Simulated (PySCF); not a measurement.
**Frequency calculation, with input and output: RuCl3**

RuCl3, multiplicity 6, computed with UKS-based PBE0, Ru def2-TZVP with ECP28, Cl def2-TZVP; non-relativistic Hamiltonian with a scalar-relativistic core potential; density fitting (PySCF 2.14.0).

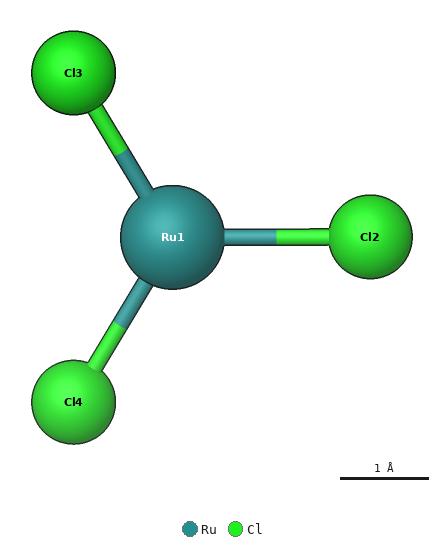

Figure 1. The structure (ball-and-stick view, seen at a tilt; atoms are numbered from 1 in the order of the input). Sticks mark near contacts. Bond lengths as drawn: Cl–Ru 2.26 Å.

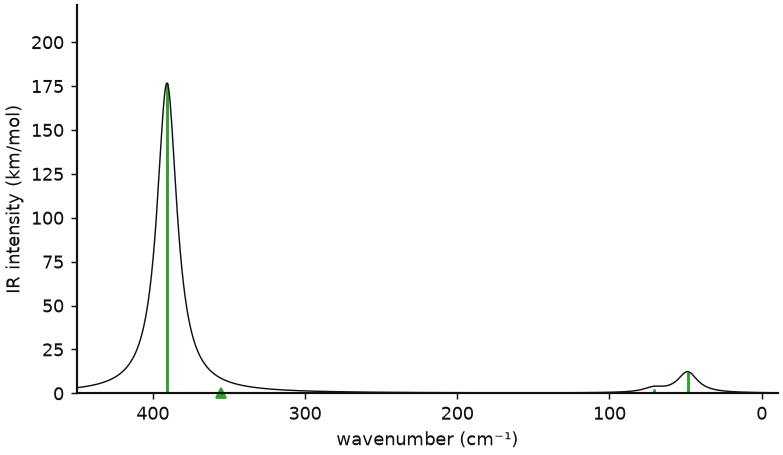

Figure 2. Harmonic infrared spectrum, unscaled: sticks (degenerate modes added up, dark ones marked on the axis) with a Lorentzian envelope of 16 cm⁻¹ full width, scaled to the tallest stick. 6 modes from 49 to 391 cm⁻¹, none imaginary. The strongest line is at 391 cm⁻¹ (177 km/mol). All modes, in cm⁻¹ (km/mol): 49 (12.0), 71 (1.3), 71 (1.3), 355 (0.0), 391 (88), 391 (88).

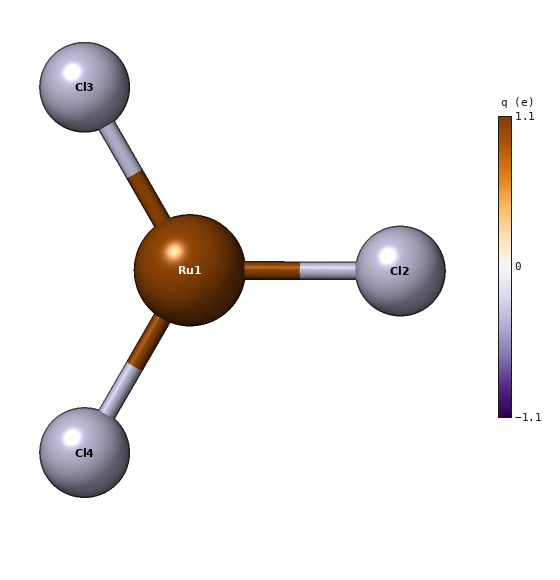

Figure 3. Mulliken charges, as the colour of each atom (ball-and-stick view, seen on its broad side; atoms are numbered from 1 in the order of the input). By element: Ru +1.00 and Cl −0.33 e.

The input that produced these results follows, with the program's output.

The input:
```python
from pyscf import gto, scf, dft
mol = gto.M(atom='''
Ru    -0.000000     0.000000    -0.000000
Cl    -0.000000     0.000000     2.255249
Cl     1.953103     0.000000    -1.127625
Cl    -1.953103     0.000000    -1.127625''',
    basis={'Ru': 'def2-TZVP', 'Cl': 'def2-TZVP'},
    ecp={'Ru': 'def2-TZVP'},
    charge=0, spin=5)
mf = dft.UKS(mol, xc='PBE0')
mf.grids.atom_grid = (75, 302)
aux = {'Ru': 'def2-universal-JKFIT', 'Cl': 'def2-universal-JKFIT'}
mf = mf.density_fit(auxbasis=aux)
mf.conv_tol = 1e-09
mf.diis_space = 10
mf.max_cycle = 60
mf.verbose = 4
mf.kernel()
```

The script is an equivalent of the set-up of the self-consistent field. The run itself was carried out by a driver, which started from the orbitals of the step before it where there was one and computed the further properties.

Launched with:
```bash
OMP_NUM_THREADS=4 python axn.py task.json out
```

Log:
```
init E= -1475.1506863436
  alpha nocc = 36  HOMO = -0.29164654342241  LUMO = -0.00147357421918703
  beta  nocc = 31  HOMO = -0.338720530777689  LUMO = -0.192083118835869
  HOMO = -0.291646543422  LUMO = -0.192083118836  gap/eV = 2.70926
cycle= 1 E= -1475.1506863436  delta_E= 5e-12  |g|= 3.26e-06  |ddm|= 5.12e-06
  alpha nocc = 36  HOMO = -0.291646720716489  LUMO = -0.001473654834198
  beta  nocc = 31  HOMO = -0.33872065826692  LUMO = -0.192083287191891
  HOMO = -0.291646720716  LUMO = -0.192083287192  gap/eV = 2.70926
Extra cycle  E= -1475.1506863436  delta_E= 2.27e-12  |g|= 5e-06  |ddm|= 7.51e-06
converged SCF energy = -1475.1506863436  <S^2> = 8.7608308  2S+1 = 6.0036092
```

Results in brief:

```tsv
quantity	value
outcome	converged
total energy	−1475.150686 hartree
⟨S²⟩	8.761
zero-point energy	0.003023 hartree
dipole moment	0.00 D
wavenumbers, lowest and highest	49 and 391 cm⁻¹
hardware	4 threads of Arm Neoverse V2, 24 GiB of memory available, shared host
wall time	53 s (CPU time 2.9 min)
peak memory	1.6 GiB
```
